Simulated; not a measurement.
Input file:

```
crystal:
  periodic: [false, false, false]
  atoms:
    - {symbol: C, position_ang: [-1.140225, 0.636449, 1.791661]}
    - {symbol: Hf, position_ang: [-0.000151, -0.000173, -0.000059]}
    - {symbol: C, position_ang: [1.959663, 1.035776, -0.035598]}
    - {symbol: C, position_ang: [0.324185, -2.192232, 0.070785]}
    - {symbol: C, position_ang: [-1.143789, 0.519864, -1.826876]}
    - {symbol: H, position_ang: [-0.601103, 1.402348, 2.363500]}
    - {symbol: H, position_ang: [-1.328436, -0.203857, 2.471871]}
    - {symbol: H, position_ang: [-2.115917, 1.060065, 1.521587]}
    - {symbol: H, position_ang: [2.112218, 1.644790, 0.864623]}
    - {symbol: H, position_ang: [2.047708, 1.706558, -0.899890]}
    - {symbol: H, position_ang: [2.793303, 0.324063, -0.091038]}
    - {symbol: H, position_ang: [-0.062992, -2.688508, -0.828271]}
    - {symbol: H, position_ang: [-0.176835, -2.647989, 0.934340]}
    - {symbol: H, position_ang: [1.390403, -2.441400, 0.145357]}
    - {symbol: H, position_ang: [-1.437335, -0.375712, -2.389257]}
    - {symbol: H, position_ang: [-2.063619, 1.068297, -1.586785]}
    - {symbol: H, position_ang: [-0.557097, 1.151661, -2.505950]}
basis:
  gaussian: {orbitals: def2-TZVPP}
hamiltonian: {xc: pbe0, dispersion: d4}
output: {orbitals: {seedname: orbitals}}
```

Launched as:

```sh
dft run in.yaml --threads 2 --pin off --events-out ev --progress --plain --max-ram 22528MiB --backend cuda --devices 0, --max-vram 18GiB
```

Geometry: PBE0-D4/def2-TZVP; core potentials replace the inner electrons of Hf.

These are results of RKS PBE0-D4/def2-TZVPP, not measurements.

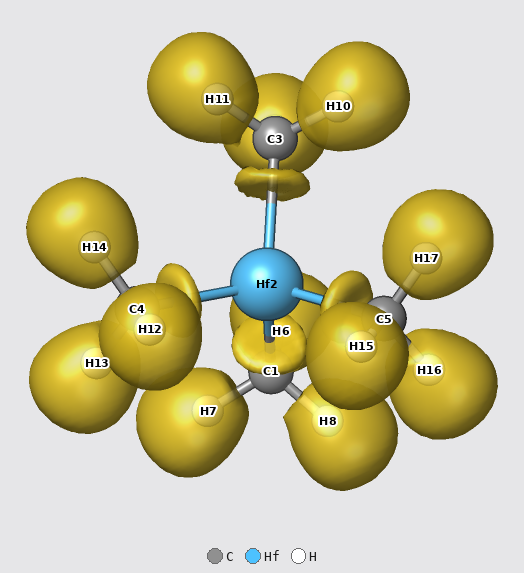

C₄H₁₂Hf (SMILES [CH3][Hf]([CH3])([CH3])[CH3]). Isosurface of the ELF at 0.85 (yellow), seen at an oblique angle. Only the valence region is drawn (cores and ρ < 0.01 e/Å³ removed).

> Describe the localisation domains.

The ELF exceeds this value in twelve regions around hydrogen nuclei and four lobes of the valence shell of C pointing towards Hf.

Values along some short contacts:
C–Hf (2.22 Å): the ELF peaks at about 0.95 in the valence shell of C, 0.7 Å from its nucleus, and is about 0.50 at the midpoint. C–H (1.10 Å): the ELF climbs to about 1 towards the hydrogen, as it does in any bond to H; a covalent bond by its length.

Time and hardware: the PBE0-D4/def2-TZVPP single point behind this (17 atoms in its input) took 4.1 s of wall time on one NVIDIA H100 GPU, with 2 threads of AMD EPYC 7R13. The host and GPU were shared, and the program was a development build.
